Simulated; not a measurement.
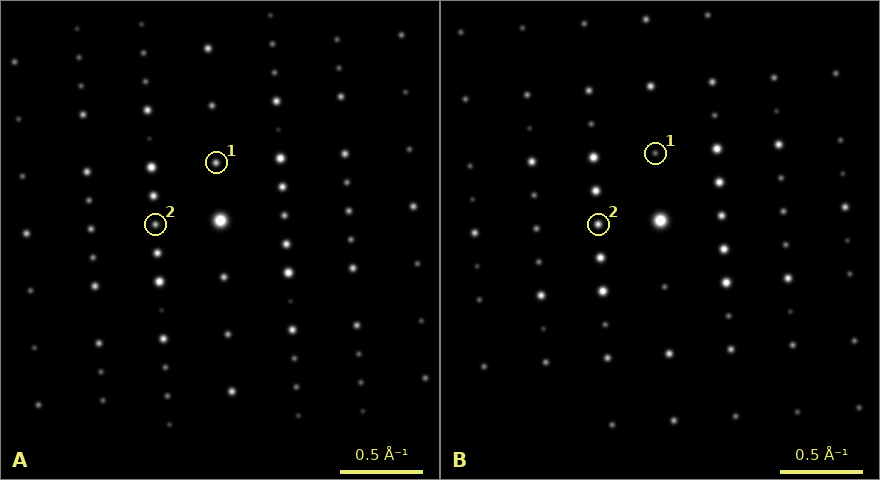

Kinematic electron diffraction patterns (300 kV, B = 0.5 Å², same scale) along [101] of the run's own cell, for the start and the end of one relaxation of Li2F with DFT PBE, scalar-relativistic, plane waves, PAW. k mesh 8×8×12. The start is a generated model structure, and the relaxation ends in the nearest stationary point of its symmetry, not necessarily the ground state. Spot 1 is 0 -2 0 and spot 2 is 1 0 -1 in both.

Start structure:

```yaml
crystal:
  lattice:
    - [4.86327, 0.00000, 0.00000]
    - [0.00000, 4.86327, 0.00000]
    - [0.00000, 0.00000, 3.13244]
  atoms:
    - { symbol: Li, position: [0.30600, 0.30600, 0.00000] }
    - { symbol: Li, position: [0.19400, 0.80600, 0.50000] }
    - { symbol: Li, position: [0.69400, 0.69400, 0.00000] }
    - { symbol: Li, position: [0.80600, 0.19400, 0.50000] }
    - { symbol: F, position: [0.00000, 0.00000, 0.00000] }
    - { symbol: F, position: [0.50000, 0.50000, 0.50000] }
```

Q: Which pattern belongs to the start structure, and which to the relaxed one?

A: B is the start: its cell gives d(1) = 2.432 Å, d(2) = 2.633 Å and an angle of 90.0°. A is the relaxed structure, with d(1) = 2.843 Å (+16.9 %), d(2) = 2.521 Å (-4.3 %) and 90.0°.

Q: Name reflections whose intensity changes strongly on relaxation.

A: 1 5 -1 comes into sight; 0 2 0 goes from 3.7 to 24 % of the strongest spot; 0 4 0 goes from 36 to 13 % of the strongest spot; 0 6 0 goes from 13 to 33 % of the strongest spot.

Q: Summarise the relaxation behind the change.

A: The volume changed by +22.8 % to 15.16 Å³ an atom; with the mean shift removed, the atoms moved by up to 0.27 Å relative to the cell; the space group stayed P4_2/mnm (No. 136); the free energy fell by 67 meV an atom. Relaxed cell: a = 5.687 Å, b = 5.687 Å, c = 2.813 Å, α = 90.00°, β = 90.00°, γ = 90.00°.

Time and hardware: the PBE cell relaxation behind this (6 atoms in its input) needed 2.7 min on one thread of Arm Neoverse V1, with a peak memory of 0.44 GiB. Launch command: `dft run input.yaml --threads 1 --pin off --max-ram 2560MiB --backend cpu --events-out ev --progress --plain --runs-dir out`. The host was shared, and the program was a development build.
